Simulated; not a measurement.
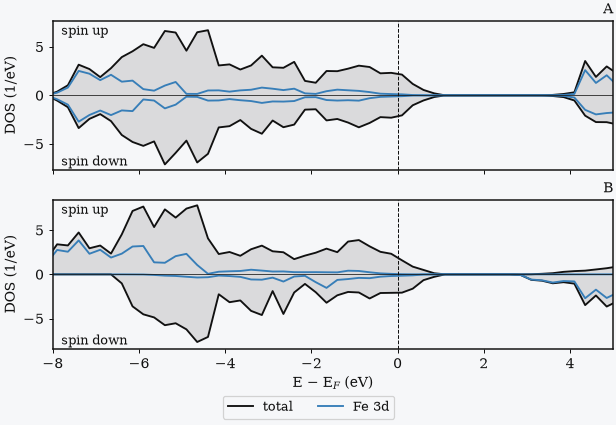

Spin-resolved densities of states of FeCuSeO, space group P1, 8 atoms in the cell, in two magnetic states on the same cell (spin down negative; each from its own Fermi level). Method: DFT with r2SCAN, PAW plane waves, Ueff = 6.94 eV on Cu d; Ueff = 5.95 eV on Fe d, spin-polarised, 5×5×2 k mesh.

Which panel is which state: ferromagnetic and antiferromagnetic?

A is antiferromagnetic (net moment 0.1 μB, local moments 7.7 μB in all, metal); B is ferromagnetic (net moment 8.4 μB, local moments 8.4 μB in all, metal). Unequal spin channels mark a net moment; equal ones mean that moments cancel or are absent.

Which of these states is lowest in energy?

The antiferromagnetic one; the ferromagnetic state lies 22 meV an atom higher. Other orders weren't compared here.

The structure was built from a prototype or by substitution, so it need not be a known phase.

Of two timed runs behind this (inputs of 8 atoms), the shorter took 2.9 min of wall time and the longer 3.8 min, on one thread (processor not recorded). The program was a development build.
